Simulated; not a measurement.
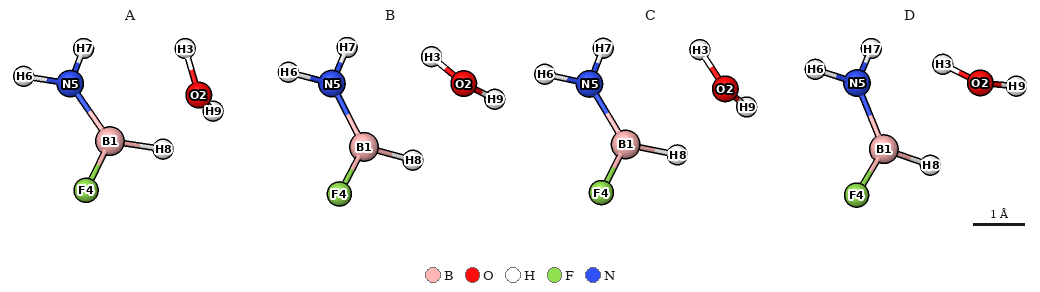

4 geometries from one relaxation of BNH₅OF, in shuffled order. A ball-and-stick model, seen at a tilt.

The run was meant to prepare an end point of a later path (reaction) calculation, from a guessed geometry; whether the relaxed structure still is that end point isn't judged here.

These are results of RKS B3LYP/def2-SVP, not measurements. Set-up: no spin polarisation; force threshold 0.03 eV/Å; at most 50 steps.

> Put them in the order of the run, from the start to the converged end.

A, C, B, D. They are steps 0, 4, 7, 16, at +0.106 eV, +0.037 eV, +0.016 eV relative to the last. After 13 accepted moves (16 points after the start) the energy has fallen by 0.106 eV. The largest force component goes from 0.78 to 0.014 eV/Å. The line search rejected the trial steps at points 2, 8, 10 of the run, counted from 0. The atom that moves furthest after the best rigid fit is H9 (0.74 Å). By element the largest moves are H 0.74 Å, O 0.25 Å, B 0.24 Å, F 0.23 Å, N 0.17 Å. Near-neighbour distances that change, for instance: O2–H9 0.986 → 0.967 Å, B1–H8 1.199 → 1.206 Å, B1–N5 1.400 → 1.405 Å.

The B3LYP/def2-SVP relaxation behind this (9 atoms in its input) took 68 s on 2 threads of Intel Xeon at 2.5 GHz (Skylake/Cascade Lake), with a peak memory of 0.16 GiB. The command was `dft run input.yaml --threads 2 --pin off --max-ram 3072MiB --backend cpu --events-out ev --progress --plain --runs-dir out`. The host was shared with other jobs. The program was a development build.
